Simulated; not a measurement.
# 8 HCOOH in a periodic box: molecular dynamics, part 3 of 3

Purpose: to see how the packed molecules move, order and perhaps react. The start is relaxed first. Runs: 280 steps of 0.5 fs under a Langevin thermostat at 350 K; 400 steps of 0.5 fs under a Nosé-Hoover thermostat at 350 K. The molecules were packed at random to 1.516 g/cm³.

DFT PBE+D3(BJ), plane waves, PAW, scalar-relativistic, no spin polarisation. Earlier steps stand in the parts before.

### 8 Run 2

400 steps of 0.5 fs under a Nosé-Hoover thermostat at 350 K, starting from the last frame of an earlier run, with new velocities.

input.yaml

```yaml
accuracy: low
crystal:
  lattice:
    - [7.387659, 0.0, 0.0]
    - [0.0, 7.387659, 0.0]
    - [0.0, 0.0, 7.387659]
  atoms:
    - { symbol: O, position: [-0.06499754, 0.63345652, 0.87363927] }
    - { symbol: C, position: [0.02237061, 0.79379387, 0.86514826] }
    - { symbol: O, position: [0.17998483, 0.81304087, 0.85400325] }
    - { symbol: H, position: [0.02844923, 0.52549518, 0.89028955] }
    - { symbol: H, position: [-0.0840485, 0.90741818, 0.85131633] }
    - { symbol: O, position: [0.00034837, 0.57482986, 0.35613177] }
    - { symbol: C, position: [0.0971439, 0.72344676, 0.33224113] }
    - { symbol: O, position: [0.24412664, 0.74693675, 0.40296441] }
    - { symbol: H, position: [0.06138002, 0.48347339, 0.44610081] }
    - { symbol: H, position: [0.02441935, 0.82786212, 0.25753208] }
    - { symbol: O, position: [0.68226934, -0.05086063, 0.36020665] }
    - { symbol: C, position: [0.7869969, 0.07637517, 0.42802297] }
    - { symbol: O, position: [0.91575481, 0.05072699, 0.52971596] }
    - { symbol: H, position: [0.67132499, -0.1740584, 0.41270785] }
    - { symbol: H, position: [0.75476562, 0.22375019, 0.39112529] }
    - { symbol: O, position: [0.01255924, 0.21979655, 1.14079868] }
    - { symbol: C, position: [0.12537632, 0.21878959, 1.00363882] }
    - { symbol: O, position: [0.15898861, 0.35632721, 0.90948444] }
    - { symbol: H, position: [-0.06420698, 0.33683418, 1.14620348] }
    - { symbol: H, position: [0.1990369, 0.09486235, 0.96669732] }
    - { symbol: O, position: [0.43031275, 0.40098199, 0.2263304] }
    - { symbol: C, position: [0.56404037, 0.50623302, 0.17540922] }
    - { symbol: O, position: [0.71943854, 0.45538744, 0.13498587] }
    - { symbol: H, position: [0.46488252, 0.27354214, 0.2156434] }
    - { symbol: H, position: [0.52939361, 0.64627645, 0.16584469] }
    - { symbol: O, position: [0.56403667, 0.60488117, 0.83206431] }
    - { symbol: C, position: [0.52455659, 0.68129048, 0.67788587] }
    - { symbol: O, position: [0.62374619, 0.66242693, 0.54473384] }
    - { symbol: H, position: [0.69205308, 0.56593046, 0.84147118] }
    - { symbol: H, position: [0.38363073, 0.74718657, 0.66420282] }
    - { symbol: O, position: [0.43959873, 1.01869713, 0.12668579] }
    - { symbol: C, position: [0.53365844, 1.05382295, -0.0342254] }
    - { symbol: O, position: [0.69545166, 1.02590083, -0.04603474] }
    - { symbol: H, position: [0.52530121, 0.97555182, 0.21905059] }
    - { symbol: H, position: [0.4428593, 1.10434182, -0.14321508] }
    - { symbol: O, position: [0.11523851, 0.31474535, 0.55545643] }
    - { symbol: C, position: [0.28307697, 0.28404315, 0.59115994] }
    - { symbol: O, position: [0.35249661, 0.13294576, 0.59655839] }
    - { symbol: H, position: [0.03967427, 0.20576437, 0.53049654] }
    - { symbol: H, position: [0.3588478, 0.42176969, 0.61510647] }
basis:
  ecutwfc: 420.0
kpoints:
  mp_grid: { grid: [1, 1, 1] }
hamiltonian:
  xc: pbe
  dispersion: d3bj
scf:
  occupations: { method: fermi_dirac, width: 0.05 }
  lower_state_search: "off"
md:
  timestep: 0.5
  n_steps: 400
  ensemble: nvt_nose_hoover
  temperature: 350.0
  initial_velocities: maxwell_boltzmann
  seed: 760179
  nose_hoover: { tau: 200.0, chain_length: 5 }
```

Run with:

```console
$ dft run input.yaml --threads 1 --pin off --max-ram 3072MiB --backend cpu --events-out ev --progress --plain --runs-dir out
```

What it wrote, shortened:

```text
Warning: md: disabling space-group detection — thermal motion breaks the input geometry's symmetry, so no spatial operation reduces the k-mesh or symmetrises the density; time reversal is kept, so that k and −k are solved as one point where they differ and the mesh holds both, and exact [...]
Warning: RAYON_NUM_THREADS=1 ignored (pool sized by the plan → 1); use --threads N
[...]
Pseudopotentials: kind: paw
Pseudopotential: O, paw, valence charge 6, recommended cutoff 420 eV (normal), O.paw
Pseudopotential: C, paw, valence charge 4, recommended cutoff 420 eV (normal), C.paw
[...]
md step     4: t =     2.00 fs  T =   379.9 K  F+E_penalty+E_count = -11335.84231299 eV  E_kin = 1.914944 eV  conserved = -11333.92736809 eV  (8 SCF iters)
[...]
md step     6: t =     3.00 fs  T =   410.2 K  F+E_penalty+E_count = -11335.99824393 eV  E_kin = 2.067986 eV  conserved = -11333.93024703 eV  (4 SCF iters)
md step     7: t =     3.50 fs  T =   416.2 K  F+E_penalty+E_count = -11336.02910334 eV  E_kin = 2.098196 eV  conserved = -11333.93088513 eV  (4 SCF iters)
md step     8: t =     4.00 fs  T =   413.0 K  F+E_penalty+E_count = -11336.01285431 eV  E_kin = 2.082124 eV  conserved = -11333.93069107 eV  (4 SCF iters)
```

### 9 The output, continued: dynamics from the last frame of the run before

The log, continued, shortened:

```text
md step     9: t =     4.50 fs  T =   401.4 K  F+E_penalty+E_count = -11335.95323683 eV  E_kin = 2.023468 eV  conserved = -11333.92970959 eV  (4 SCF iters)
[...]
md step    24: t =    12.00 fs  T =   309.2 K  F+E_penalty+E_count = -11335.48431422 eV  E_kin = 1.558689 eV  conserved = -11333.92524267 eV  (4 SCF iters)
[...]
  atom   4  H     -0.65614958     0.79990563     0.09181024
  atom   5  H      0.52740539    -0.28724347     0.19090644
  atom   6  O      0.26474975     1.99065367    -0.14829027
  atom   7  C     -2.18737279    -1.02243990    -0.92169556
  atom   8  O      1.55160792     0.02781793     1.02976373
[...]
--- MD trajectory: 400 steps, t = 0.0 → 200.0 fs ---
  final state: T = 395.0 K   F+E_penalty+E_count = -11335.76857530 eV   E_kin = 1.991152 eV
  conserved energy: peak-to-peak 6.297e-3 eV (1.574e-4 eV/atom) over 200.0 fs
```

It took 14 min on 1 thread of Arm Neoverse V2, shared host; peak memory 0.45 GiB.

### 10 The trajectory

One step in 29; energies are changes from step 0; msd is the mean square displacement from the start, the centre of mass held:

```csv
time (fs),T (K),potential energy change (meV/atom),conserved energy change (meV/atom),msd H (Å²),msd O (Å²),msd C (Å²)
0.0,350,0.0,0.00,0.000,0.000,0.000
14.5,361,-1.5,-0.12,0.059,0.011,0.008
29.0,330,2.5,-0.06,0.103,0.032,0.023
43.5,306,5.6,-0.01,0.152,0.069,0.026
58.0,287,8.0,-0.03,0.198,0.107,0.041
72.5,318,4.2,-0.05,0.259,0.141,0.058
87.0,290,8.0,-0.01,0.280,0.165,0.084
101.5,302,6.6,-0.07,0.282,0.183,0.104
116.0,393,-4.5,-0.08,0.256,0.200,0.105
130.5,360,0.0,-0.05,0.198,0.212,0.127
145.0,345,2.3,-0.03,0.280,0.227,0.141
159.5,310,7.2,-0.01,0.303,0.247,0.158
174.0,350,2.6,-0.04,0.389,0.264,0.164
188.5,360,2.0,-0.01,0.406,0.281,0.187
200.0,395,-2.0,-0.02,0.402,0.298,0.208
```

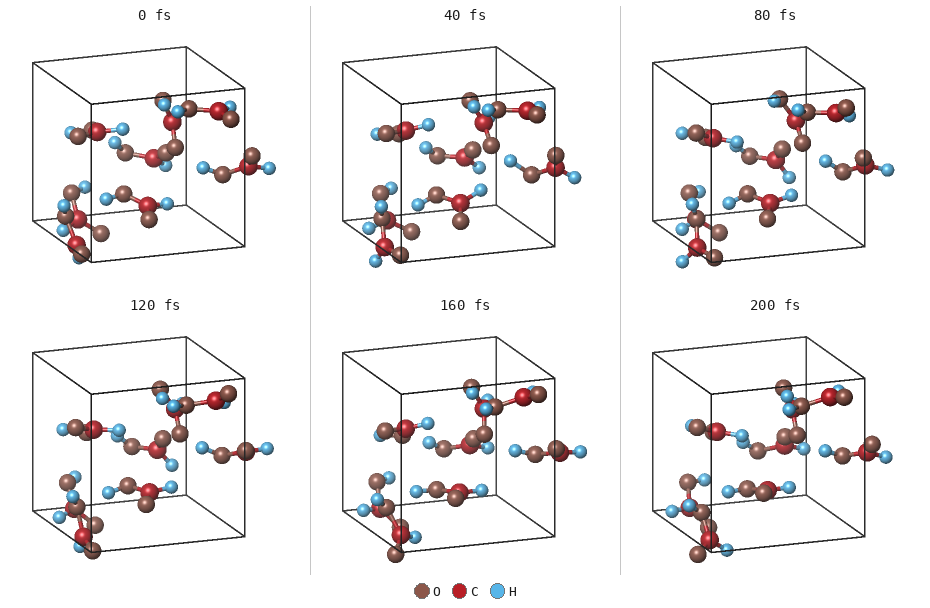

Six frames of the run, seen slightly off an axis. Each atom of the cell is drawn once. Atoms are followed across the cell's faces. Sticks are the contacts of the first frame, kept unless stretched by 40 %.

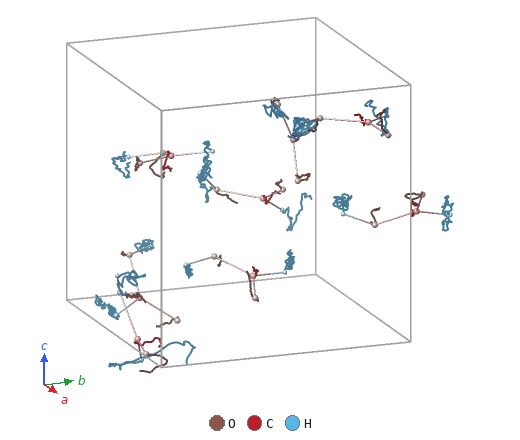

The track of every atom over the whole run, drawn from its starting place (pale balls).

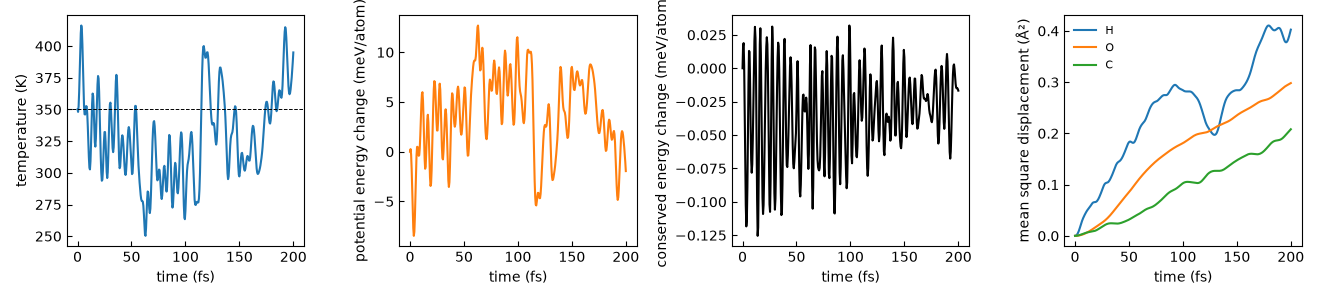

Time series of the run, each on its own scale. The dashed line is the set temperature.

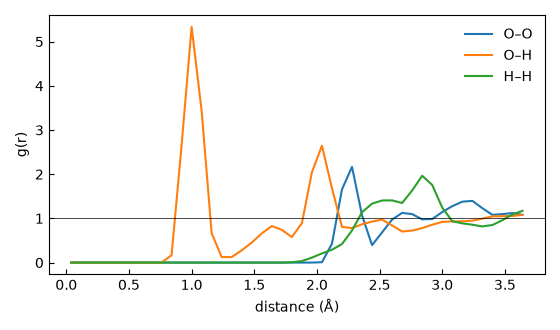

Pair distribution functions over the second half of the run, in bins of 0.08 Å, lightly smoothed, out to 3.7 Å.

First peaks of g(r) (not always the tallest), and, where a minimum follows, the mean number of second-named atoms round a first-named one up to the next minimum:

```csv
pair,peak (Å),height,minimum (Å),neighbours
O–O,2.28,2.2,2.44,1.1
O–H,1.00,5.3,1.24,0.5
H–H,2.84,2.0,-,-
```

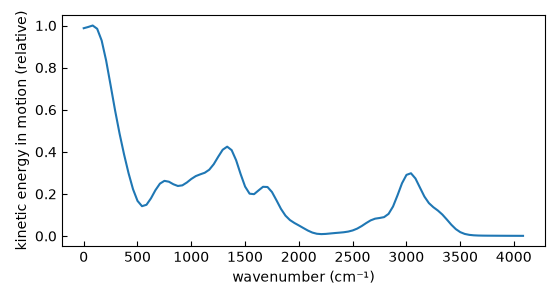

Power spectrum of the mass-weighted velocities; a run of 200 fs resolves no finer than about 330 cm⁻¹.

### 11 Frames from the trajectory

Extended XYZ, with forces in eV/Å:

```xyz
40
Lattice="7.388 0.000 0.000 0.000 7.388 0.000 0.000 0.000 7.388" Properties=species:S:1:pos:R:3:forces:R:3 pbc="T T T" time_fs=100.0 T=270 dE=0.4265
O    -0.593    4.596    6.190   -0.266    1.715   -0.030
C     0.054    5.769    6.357   -2.563    0.940   -2.370
O     1.097    5.944    6.916    1.104   -0.118    0.570
H     0.020    3.945    6.542    1.024   -2.189    0.658
H    -0.548    6.545    5.754    0.869   -0.465    1.040
O     0.220    4.456    2.518   -0.643    0.696   -1.513
C     1.299    5.236    2.475   -1.767    0.065    0.181
O     2.170    5.194    3.289    1.660   -0.012    1.096
H     0.291    3.752    3.169    0.464   -0.797    0.916
H     1.219    5.978    1.687    0.024    0.175   -0.495
O     4.766   -0.371    2.927    0.369    1.987   -0.742
C     5.713    0.432    3.294    1.110    1.359    0.349
O     6.796    0.045    3.771   -1.008   -0.552   -0.119
H     4.962   -1.249    3.492   -0.674   -0.994   -0.157
H     5.577    1.568    3.213   -0.398   -1.170   -0.277
O    -0.201    1.558    8.347   -0.335   -0.424    1.599
C     0.643    1.627    7.404    2.380    0.441   -3.302
O     0.852    2.562    6.595   -0.467   -0.282    1.298
H    -0.704    2.396    8.486   -0.487    0.267   -0.255
H     1.292    0.750    7.197   -0.796   -0.200    0.800
O     3.066    3.196    1.634   -0.202   -1.159   -0.812
C     4.196    3.803    1.430    1.903   -1.391   -0.467
O     5.271    3.270    1.122   -0.988    0.007    0.249
H     3.194    2.233    1.293   -0.373    0.573    0.317
H     4.171    4.834    1.550   -0.462    2.290    0.423
O     4.061    4.356    6.145    0.125   -0.122    0.736
C     4.026    5.206    5.161   -0.429   -0.557   -0.801
O     4.878    5.127    4.271    0.627   -0.504    0.332
H     4.984    3.955    6.151   -0.453    0.262   -0.011
H     3.145    5.871    5.075    0.348   -0.122    0.391
O     3.380    8.051    0.844   -0.305   -0.026   -0.735
C     3.980    7.924   -0.424   -0.360   -0.542    0.724
O     5.126    8.204   -0.636   -0.143   -0.166   -0.331
H     4.011    7.935    1.588    0.396   -0.430    0.080
H     3.240    7.484   -1.144    0.394    0.653    0.549
O     0.883    1.938    3.708    2.078    1.946   -0.133
C     2.186    1.863    4.035    0.124   -0.770    0.566
O     2.719    0.848    4.535   -0.803    1.868   -1.190
H     0.334    1.102    3.832   -0.158   -0.860    0.295
H     2.751    2.843    3.775   -0.922   -1.389    0.571
40
Lattice="7.388 0.000 0.000 0.000 7.388 0.000 0.000 0.000 7.388" Properties=species:S:1:pos:R:3:forces:R:3 pbc="T T T" time_fs=200.0 T=395 dE=-0.0780
O    -0.332    4.260    6.192    1.110   -0.652    0.345
C     0.143    5.457    6.625   -2.699   -0.151   -1.112
O     1.270    5.705    6.887    2.002    0.354    0.618
H     0.342    3.409    6.291   -0.656    0.800    0.092
H    -0.714    6.188    6.600    0.527   -0.287    0.191
O     0.161    4.787    2.242    0.265    1.991   -0.148
C     1.115    5.709    2.653   -2.187   -1.022   -0.922
O     2.029    5.379    3.332    1.552    0.028    1.030
H     0.355    4.003    2.772    0.230   -0.928    0.349
H     0.864    6.730    2.329    0.100   -0.072   -0.215
O     4.958   -0.351    3.044   -2.025   -2.515   -1.417
C     5.783    0.521    3.341    1.836    3.655    0.563
O     6.822    0.356    4.000    0.116   -0.089    0.048
H     5.185   -1.274    3.432   -0.626   -0.154    0.141
H     5.489    1.530    2.938    0.235   -0.434    0.342
O    -0.378    1.626    8.335    1.388   -1.484   -0.509
C     0.566    1.359    7.424    0.074   -0.284   -0.356
O     0.929    2.125    6.526   -0.076   -0.267    0.516
H    -0.667    2.540    8.283   -0.710    1.166    0.026
H     1.038    0.329    7.481   -0.658    0.791    0.204
O     2.763    3.285    1.304   -0.533   -0.862    0.000
C     3.926    3.825    1.491    2.125   -0.896    0.495
O     4.994    3.232    1.691   -0.747   -0.220   -0.328
H     2.958    2.301    1.318   -0.352    0.132   -0.291
H     3.914    4.865    1.512   -0.332    2.234   -0.088
O     4.548    4.355    6.371    0.686   -0.053   -0.658
C     4.187    4.915    5.229    0.566   -0.558   -0.052
O     4.849    4.888    4.194    0.989   -0.605    0.216
H     5.592    4.134    6.279   -1.014    0.308    0.068
H     3.230    5.367    5.191   -1.347    0.608    0.542
O     3.395    8.242    0.609   -0.603   -0.195    1.578
C     4.079    8.365   -0.511    0.097    0.812   -1.900
O     4.822    7.517   -0.902    1.231   -1.050   -0.324
H     3.797    7.491    1.108   -0.183   -0.046    0.168
H     3.877    9.273   -1.124   -0.240   -0.117    0.706
O     1.019    2.313    3.600   -1.488    0.111   -0.350
C     2.227    2.031    3.950    3.072   -1.070    1.332
O     2.658    0.921    4.378   -1.046    2.812   -1.241
H     0.393    1.518    3.799   -0.286   -0.324    0.067
H     2.852    3.006    3.833   -0.395   -1.465    0.277
```

Reading of run 2. Against a set 350 K the second half averages 339 K with a spread of 34 K (in equilibrium 40 atoms would scatter by about 46 K, over a far longer run). The conserved energy strays from its start by at most 0.13 meV/atom, 0.3 % of the mean kinetic energy, so a step of 0.5 fs is short enough over this time. Over the second half H atoms stand 0.6 Å (root mean square) from where they began, and the farthest move is 1.5 Å.

### 12 Outcome

The summary covers parts 1 to 3.

```
                                     quantity                                    value
                      relaxation of the start                 14 moves, 7.130 eV lower
                                run 1: length                      280 steps of 0.5 fs
      run 1: temperature, first and last step                            341 and 335 K
              run 1: temperature, second half            mean 283 K, from 218 to 355 K
         run 1: potential energy, second half  +33 meV/atom from this run's first step
 run 1: mean square displacement, second half             O 0.082, H 0.080, C 0.020 Å²
                                run 2: length                      400 steps of 0.5 fs
      run 2: temperature, first and last step                            350 and 395 K
              run 2: temperature, second half            mean 339 K, from 270 to 415 K
         run 2: potential energy, second half   +3 meV/atom from this run's first step
run 2: largest change of the conserved energy                            0.13 meV/atom
 run 2: mean square displacement, second half             H 0.307, O 0.236, C 0.146 Å²
```

Mean temperatures of the second halves: 283 K, 339 K. In the last run: over the second half H atoms stand 0.6 Å (root mean square) from where they began, and the farthest move is 1.5 Å. A run of 200 fs with 40 atoms shows the motion but fixes no equilibrium value. The nuclei move classically, without zero-point motion, which matters most for hydrogen. Accuracy level and mesh were kept low to afford the steps.
